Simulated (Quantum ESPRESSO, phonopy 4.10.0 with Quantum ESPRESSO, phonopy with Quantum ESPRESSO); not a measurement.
## MoS2: vibrational entropy S against temperature, fitted and tested on a withheld row

System: MoS2, 1 Mo and 2 S in the cell. Cell as run: a = 3.139, b = 3.139, c = 18.140 Å, angles 90.0, 90.0, 120.0°, 3 atoms.

Method: DFT PBEsol, plane waves, GBRV ultrasoft pseudopotentials (phonopy 4.10.0 with Quantum ESPRESSO 7.5). Settings shared by all rows: X PBEsol, P GBRV ultrasoft, cutoff 40 Ry, smearing width 0.002 Ry, 3×3×1 k-mesh, own relaxed cell on, 3×3×1 supercell, displacement 0.02 Å, n displaced cells 3. Values taken over the cell's volume include its vacuum. These are harmonic frequencies at zero temperature: anharmonic shifts and linewidths and thermal expansion are left out. The sheet is repeated along c with vacuum between and no cut of the Coulomb interaction; the bending branch near Γ is rough.

Harmonic thermodynamic functions per atom, summed by phonopy over a mesh off the zone centre; melting is ignored.

Results; the value marked ? is withheld:

```csv
temperature (K),vibrational entropy S (J/mol-atom/K)
0,0.00
50,1.27
100,4.64
200,13.42
300,21.18
400,27.44
500,32.56
600,?
700,40.56
800,43.79
900,46.66
1000,49.24
```

**Question.** Choose a law, fit it, and give the withheld vibrational entropy S (temperature = 600 K).

**Law.** At high temperature the harmonic entropy is S = 3R [ln(T/θ₀) + 1] + b/T², with kθ₀ the geometric mean of ħω, so S − 3R ln T is a straight line in 1/T² (3R = 24.943 J/(mol K), T in K). Only rows from 300 K up are used. In symbols, S − 3R ln T = c0 + c1 (10⁴/T²), with vibrational entropy S in J/mol-atom/K.

**Fit.** Least squares on 7 rows: the means are 0.0388556 for 10⁴/T² and -122.489 for S − 3R ln T; the sums about the means are Sxx = 0.00819644 and Sxy = 0.160115. So c1 = Sxy/Sxx = 19.5347 and c0 = -122.489 − c1 × 0.0388556 = -123.248.

| temperature (K) | 10⁴/T² | S − 3R ln T | computed | fit | computed − fit |
| --- | --- | --- | --- | --- | --- |
| 300 | 0.11111 | -121.0917 | 21.18 | 21.194 | -0.014 |
| 400 | 0.0625 | -122.0075 | 27.44 | 27.420 | 0.020 |
| 500 | 0.04 | -122.4535 | 32.56 | 32.547 | 0.013 |
| 700 | 0.020408 | -122.8462 | 40.56 | 40.557 | 0.003 |
| 800 | 0.015625 | -122.9469 | 43.79 | 43.794 | -0.004 |
| 900 | 0.012346 | -123.0149 | 46.66 | 46.668 | -0.008 |
| 1000 | 0.01 | -123.0629 | 49.24 | 49.250 | -0.010 |

The intercept is 3R (1 − ln θ₀), so θ₀ = exp(1 − c0/3R) = 380 K, or 264 cm⁻¹.

**Prediction.** At temperature = 600 K, 10⁴/T² = 0.027778, the fit gives S − 3R ln T = -122.7054, so the law predicts 36.856 J/mol-atom/K. The computed value is 36.86 J/mol-atom/K, within one unit of its last digit of the prediction. The row lies between fitted rows, so this is an interpolation.

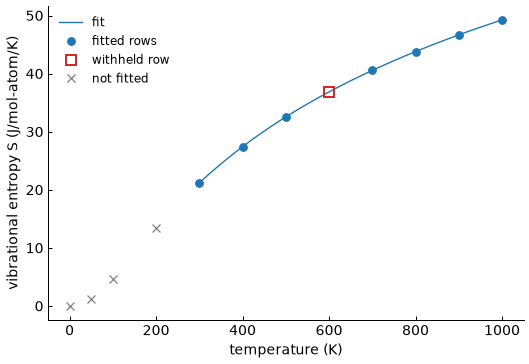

The rows, the fitted law and the withheld row.

The run (Quantum ESPRESSO, forces on displaced supercells, PBEsol, MoS2, 3 atoms in the unit cell, k-mesh 3×3×1, supercell 3×3×1) took 31 min on 4 threads of Arm Neoverse V2, shared host.

[Host names and launcher messages were left out of these logs when they were recorded.]

[Logs are printed without paths, hosts, clocks, repeated set-up lines and the standing remarks that a program may print on its own settings, such as how far it seeks lower states.]

[Hosts, paths, dates, database ids (printed as entryN), source tags and the programs' standing remarks are cut or masked in the printed files.]
